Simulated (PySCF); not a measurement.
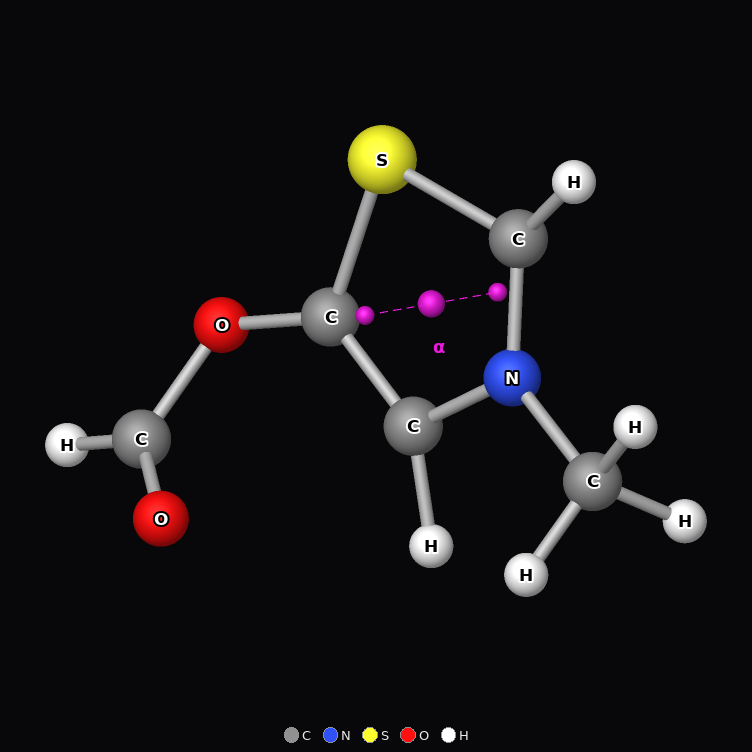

The small points mark where nucleus-independent chemical shifts (NICS) were computed: at the centre of each lettered ring and 1 Å above and below it. Charge +1, singlet. Geometry: a frame of a GFN2-xTB molecular-dynamics simulation, not a minimum. Level of theory: GIAO PBE0/pcSseg-1 NMR shielding, non-relativistic, gas phase (PySCF 2.14.0).

Give NICS(0), NICS(1) and the out-of-plane component NICS(1)zz for each ring (means of the two sides).

```
ring  members  NICS(0)  NICS(1)  NICS(1)zz
   α     C3NS    −14.0    −10.6      −24.6
```

Values in ppm.

What do the values say about the ring currents?

Ring α: diatropic, as in an aromatic ring. NICS is one index among several.

Timing: the PBE0/pcSseg-1 NMR shielding run behind this (15 atoms in its input) took 22 s of wall time on one thread (processor not recorded).
